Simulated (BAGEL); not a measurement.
# HF/STO-3G (density fitting with qzvpp-jkfit) run of AlHBrF (SMILES [F][AlH][Br])

What is the electronic atomisation energy of AlHBrF at HF/STO-3G (density fitting with qzvpp-jkfit)? 

The results are computed with BAGEL 1.2.2.

25 further runs of the same task are left out: 2 for a known fault of the program, 6 that didn't finish, 17 set aside as unsound or not needed.

### 1 The structure to begin with

AlHBrF has 4 atoms, charge 0, and is taken as a singlet. As SMILES, `[F][AlH][Br]`. Geometry: relaxed at PBE0-D4/def2-TZVP.

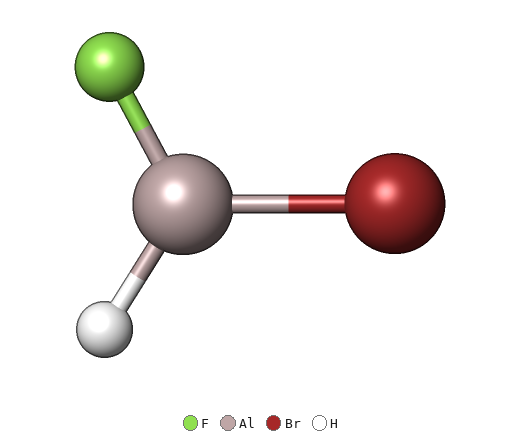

Viewed from a chosen angle; fluorine green, aluminium light grey, bromine red, hydrogen white.

### 2 The energy at HF/STO-3G (density fitting with qzvpp-jkfit)

File input.json:

```json
{ "bagel": [

{
  "title": "molecule",
  "basis": "sto-3g",
  "df_basis": "qzvpp-jkfit",
  "angstrom": true,
  "geometry": [
    { "atom": "F", "xyz": [    0.779100,   -0.805100,    1.280100 ] },
    { "atom": "Al", "xyz": [    0.132300,    0.076200,    0.056400 ] },
    { "atom": "Br", "xyz": [   -1.566600,   -0.822700,   -1.088000 ] },
    { "atom": "H", "xyz": [    0.710500,    1.491300,   -0.268800 ] }
  ]
},
{ "title": "hf" },
{ "title": "print", "file": "orbitals.molden", "orbitals": true }

]}
```

On the command line:

```
$ BAGEL_NUM_THREADS=1 BAGEL input.json > input.out
```

Output:

```text
* using 1 threads per process

  ===============================================================
  ===============================================================

  *** Geometry ***

  { "atom" : "F", "xyz" : [      1.472286,     -1.521419,      2.419038 ] },
  { "atom" : "Al", "xyz" : [      0.250011,      0.143997,      0.106581 ] },
  { "atom" : "Br", "xyz" : [     -2.960445,     -1.554678,     -2.056022 ] },
  { "atom" : "H", "xyz" : [      1.342650,      2.818149,     -0.507958 ] },

  Number of auxiliary basis functions:      489

  Since a DF basis is specified, we compute 2- and 3-index integrals:
    o Being stored without compression. Storage requirement is 0.004 GB

  Number of basis functions:       33
  Number of electrons      :       58

    * METHOD: MOLECULE                             0.16

  *** RHF ***

  === Nuclear Repulsion ===
   207.0286008445

      * DIIS with orbital gradients will be used.

  === RHF iteration (sto-3g) ===
      0      -2882.32309664          0.01360292           0.03
      1      -2882.40845108          0.00309391           0.03
      2      -2882.41214661          0.00061659           0.03
      3      -2882.41241047          0.00012330           0.03
      4      -2882.41242273          0.00003753           0.03
      5      -2882.41242396          0.00000642           0.03
      6      -2882.41242399          0.00000072           0.03
      7      -2882.41242399          0.00000011           0.03
      8      -2882.41242399          0.00000002           0.03
      9      -2882.41242399          0.00000000           0.03
    * SCF iteration converged.

    * Permanent dipole moment:
           (   -0.599225,    -0.550199,    -0.253725) a.u.

    * METHOD: HF                                   0.39

    * METHOD: PRINT                                0.00

  ===============================================================
```

It took 1.4 s on 1 thread of Intel Xeon Platinum 8488C (Sapphire Rapids), shared host; peak memory 0.078 GiB.

### 3 The Al atom, same level

File hf.json:

```json
{ "bagel" : [

{
  "title" : "molecule",
  "basis" : "sto-3g",
  "df_basis" : "qzvpp-jkfit",
  "angstrom" : true,
  "geometry" : [
    { "atom" : "Al", "xyz" : [       0.000000,       0.000000,       0.000000 ] }
  ]
},

{ "title" : "uhf", "nopen" : 1 },

{ "title" : "print", "file" : "orbitals.molden", "orbitals" : true }

]}
```

On the command line:

```
$ BAGEL_NUM_THREADS=1 BAGEL hf.json > hf.out
```

Output:

```text
* using 1 threads per process

  ===============================================================
  ===============================================================

  *** Geometry ***

  { "atom" : "Al", "xyz" : [      0.000000,      0.000000,      0.000000 ] },

  Number of auxiliary basis functions:      128

  Since a DF basis is specified, we compute 2- and 3-index integrals:
    o Being stored without compression. Storage requirement is 0.000 GB

  Number of basis functions:        9
  Number of electrons      :       13

    * METHOD: MOLECULE                             0.02

  *** Open-shell HF ***

  === Nuclear Repulsion ===
     0.0000000000

      * DIIS with orbital gradients will be used.

  === UHF iteration (sto-3g) ===
      0       -238.85854293          0.00593523           0.00
      1       -238.85861334          0.00047704           0.00
      2       -238.85861419          0.00008502           0.00
      3       -238.85861422          0.00000323           0.00
      4       -238.85861422          0.00000001           0.00
      5       -238.85861422          0.00000001           0.00
      6       -238.85861422          0.00000001           0.00
    * SCF iteration converged.

    * S^2 (UHF) is 0.7500

    * Permanent dipole moment:
           (    0.000000,     0.000000,    -0.000000) a.u.

    * METHOD: UHF                                  0.03

    * METHOD: PRINT                                0.00

  ===============================================================
```

It took 0.85 s on 1 thread of Intel Xeon Platinum 8488C (Sapphire Rapids), shared host; peak memory 0.078 GiB.

### 4 The Br atom at the same level

hf.json, as its differences from that of step 3:

```diff
@@ -8,3 +8,3 @@
   "geometry" : [
-    { "atom" : "Al", "xyz" : [       0.000000,       0.000000,       0.000000 ] }
+    { "atom" : "Br", "xyz" : [       0.000000,       0.000000,       0.000000 ] }
   ]
```

On the command line:

```
$ BAGEL_NUM_THREADS=1 BAGEL hf.json > hf.out
```

Output:

```text
* using 1 threads per process

  ===============================================================
  ===============================================================

  *** Geometry ***

  { "atom" : "Br", "xyz" : [      0.000000,      0.000000,      0.000000 ] },

  Number of auxiliary basis functions:      266

  Since a DF basis is specified, we compute 2- and 3-index integrals:
    o Being stored without compression. Storage requirement is 0.001 GB

  Number of basis functions:       18
  Number of electrons      :       35

    * METHOD: MOLECULE                             0.04

  *** Open-shell HF ***

  === Nuclear Repulsion ===
     0.0000000000

      * DIIS with orbital gradients will be used.

  === UHF iteration (sto-3g) ===
      0      -2544.63675342          0.00145882           0.00
      1      -2544.63677096          0.00012407           0.00
      2      -2544.63677109          0.00001035           0.00
      3      -2544.63677109          0.00000000           0.00
    * SCF iteration converged.

    * S^2 (UHF) is 0.7500

    * Permanent dipole moment:
           (    0.000000,     0.000000,    -0.000000) a.u.

    * METHOD: UHF                                  0.07

    * METHOD: PRINT                                0.00

  ===============================================================
```

Wall time 0.86 s (1 thread of Intel Xeon Platinum 8488C (Sapphire Rapids), shared host); peak memory 0.078 GiB.

### 5 The F atom at the same level

File job.json:

```json
{ "bagel" : [

{
  "title" : "molecule",
  "basis" : "sto-3g",
  "df_basis" : "qzvpp-jkfit",
  "angstrom" : true,
  "geometry" : [
    { "atom" : "F", "xyz" : [       0.000000,       0.000000,       0.000000 ] }
  ]
},

{
  "title" : "uhf",
  "nopen" : 1
},

{
  "title" : "print",
  "file" : "orbitals.molden",
  "orbitals" : true
}

]}
```

Run the same way, it converges to -97.98659 Eh (log not shown).

### 6 The H atom

File calc.json:

```json
{ "bagel" : [

{
  "title" : "molecule",
  "basis" : "sto-3g",
  "df_basis" : "qzvpp-jkfit",
  "angstrom" : true,
  "geometry" : [
    { "atom" : "H", "xyz" : [    0.000000,    0.000000,    0.000000 ] }
  ]
},
{ "title" : "uhf", "nopen" : 1 },
{ "title" : "print", "file" : "orbitals.molden", "orbitals" : true }

]}
```

Run the same way, it converges to -0.46658 Eh (log not shown).

### 7 Summary of results

Level: HF/STO-3G (density fitting with qzvpp-jkfit).

| quantity | value |
| --- | --- |
| molecule: total energy | -2882.41242 Eh |
| molecule: dipole moment | 2.17 D |
| molecule: HOMO energy | -8.05 eV |
| molecule: LUMO energy | 8.32 eV |
| molecule: HOMO–LUMO gap | 16.37 eV |
| Al atom: total energy | -238.85861 Eh |
| Al atom: dipole moment | 0.00 D |
| Al atom: ⟨S²⟩ | 0.750 |
| Br atom: total energy | -2544.63677 Eh |
| Br atom: dipole moment | 0.00 D |
| Br atom: ⟨S²⟩ | 0.750 |
| F atom: total energy | -97.98659 Eh |
| F atom: dipole moment | 0.00 D |
| F atom: ⟨S²⟩ | 0.750 |
| H atom: total energy | -0.46658 Eh |
| H atom: dipole moment | 0.00 D |
| H atom: ⟨S²⟩ | 0.750 |
| electronic atomisation energy | 12.623 eV |

What this shows: Taking the molecule apart into free atoms costs 12.62 eV (1218 kJ/mol), before zero-point energy and without spin-orbit coupling. Hartree–Fock lacks the correlation of the bonding pairs, which as a rule makes this value much too low; in minimal bases other errors can mask that. In a minimal basis such a difference can be off by several eV, whatever the method.
